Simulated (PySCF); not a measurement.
## Electronic structure of C2OSi (SMILES O=C=C=[Si]) in real space

Input

```
from pyscf import gto, dft

mol = gto.M(
    atom='C 0.000000 0.000000 -0.521568; C 0.000000 0.000000 0.778297; O 0.000000 0.000000 1.939904; Si 0.000000 0.000000 -2.196634',
    max_memory=3720,
    basis='def2-tzvpd',
    verbose=3,
    spin=0,
)

mf = dft.RKS(mol, xc='pbe0')
mf = mf.density_fit(auxbasis='def2-universal-jkfit')
mf.max_cycle = 100
mf.grids.level = 3
mf.conv_tol = 1e-09
mf.kernel()
if not mf.converged:
    mf = mf.newton().run(mf.mo_coeff, mf.mo_occ)

energy = mf.e_tot
print('E(%s) = %.9f' % ('PBE0', energy))
grad = mf.nuc_grad_method().kernel()
mf.analyze()
```

Launched as:

```sh
OMP_NUM_THREADS=2 python calc.py
```

Geometry: PBE0-D3(BJ)/def2-SVP.

The calculation used Gaussian-basis quantum chemistry of an isolated molecule with PySCF, energy and nuclear gradient, functional PBE0 in PySCF 2.14.0.

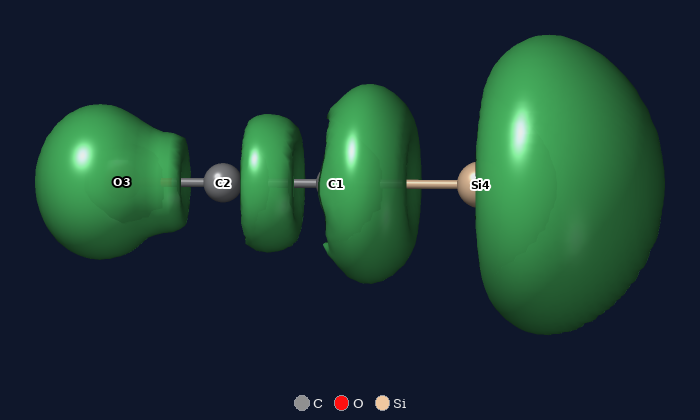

Figure 1. Isosurface of the electron localisation function at 0.75 (green), seen from one side. Core shells and regions of very low density are left out.

Question: What do the ELF domains correspond to?

Answer: The ELF exceeds this value in one region between bonded C–C atoms (shared pairs), one region between bonded C–Si atoms (shared pairs), one region on O in which the atom's valence shell and bonds are merged and one lobe on Si, pointing away from the bonds (lone pairs). Profiles from the grid: C–O (1.16 Å): the ELF peaks at about 0.85 between the atoms: a short, multiple covalent bond. C–C (1.30 Å): the ELF peaks at about 0.90 between the atoms; a short, multiple covalent bond.

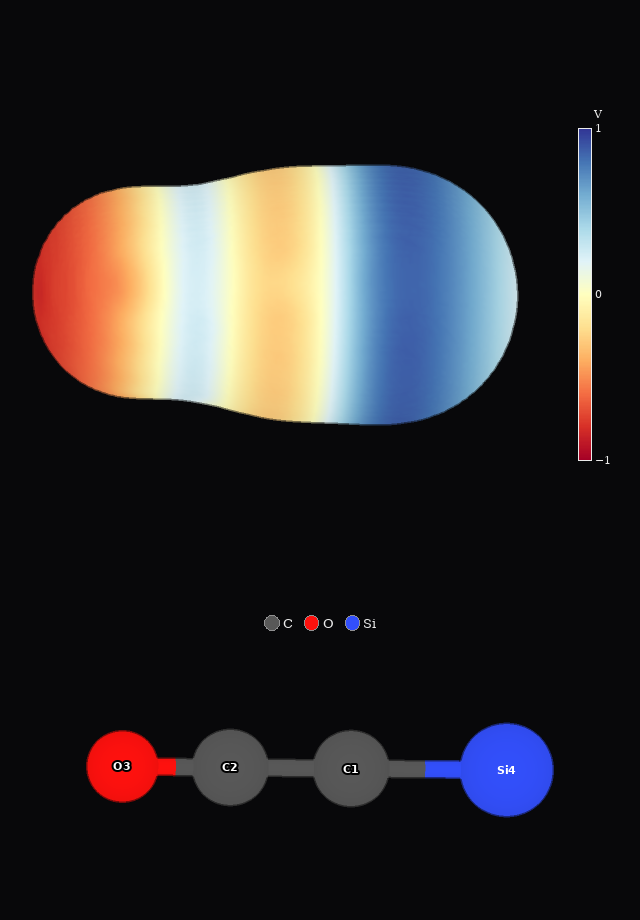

Figure 2. The electrostatic potential painted on the density surface at 0.001 e/bohr³, seen across its widest extent; red is negative and blue positive. The bare structure is drawn below in the same view.

Question: Where is the surface potential most negative and most positive?

Answer: The most negative region (about −0.8 V) lies over O3, the most positive (about +0.9 V) over Si4.

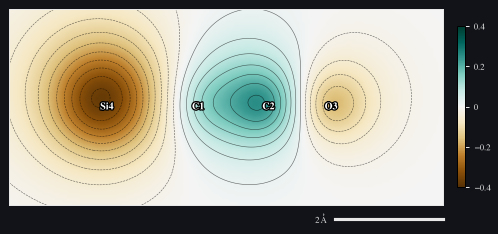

Figure 3. The LUMO on a plane 0.8 Å above a plane that holds the molecular axis (values in Å⁻³ᐟ²; the overall sign is arbitrary).

Question: Describe this orbital and give its energy.

Answer: By Hirshfeld shares it lies mainly on Si4 (about 65 %), C2 (about 15 %), C1 (about 10 %) and O3 (about 10 %). It is one of a degenerate set, so its orientation is arbitrary. Its energy is −2.69 eV.

Cost: the PySCF run behind this (4 atoms in its input) took 20 s of wall time on 2 threads of Intel Xeon at 2.5 GHz (Skylake/Cascade Lake). The host was shared with other jobs.
